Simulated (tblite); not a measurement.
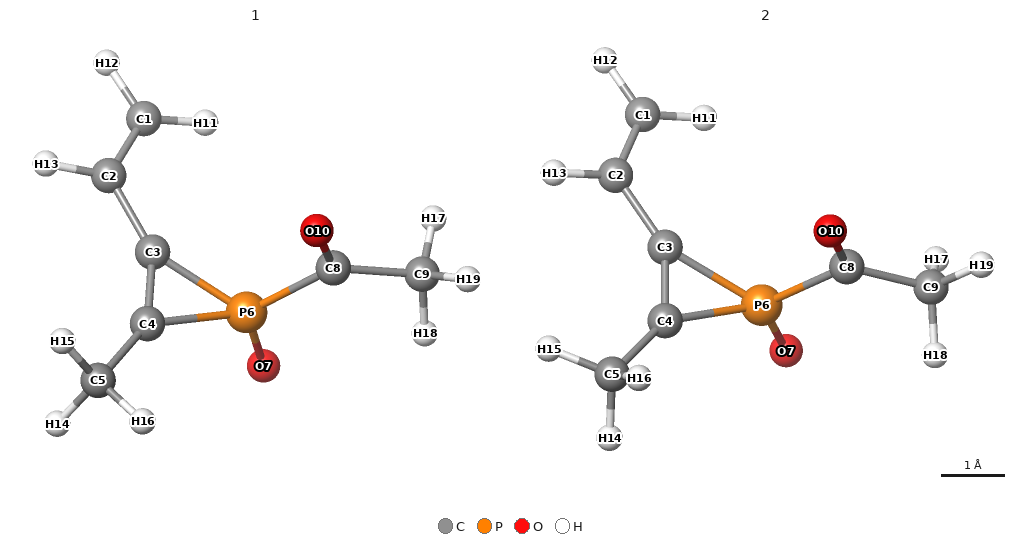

Two geometries of C7H9O2P, drawn at one scale. One is the start of a relaxation, the other its converged end. The picture is a ball-and-stick view, seen from a free direction.

All numbers below come from GFN2-xTB geometry optimisation, gas phase (tblite). 

Question: Which one is relaxed?

Answer: Structure 2 is the relaxed one. After 144 geometry steps the energy has fallen by 11.0 kcal/mol. The largest move after the best rigid fit is that of H15, 0.85 Å. Largest moves by element: H 0.85 Å, O 0.36 Å, C 0.21 Å, P 0.20 Å. Near-neighbour distances that change, for instance: P6–C8 1.790 → 1.863 Å, C2–C3 1.463 → 1.425 Å, C3–P6 1.779 → 1.809 Å, C1–H12 1.103 → 1.076 Å. Among the angles between lasting bonds that change: P6–C8–C9 122.6° → 111.0°, C4–P6–C8 118.8° → 110.4°, C9–C8–O10 120.7° → 128.3°. Groups turn about C4–C5 by about 45°, C8–C9 by about 35°.

The GFN2-xTB geometry optimisation behind this (19 atoms in its input) took 1.3 s of wall time on one thread of Arm Neoverse V1, with a peak memory of 0.18 GiB. The host was shared, so the time is rough.
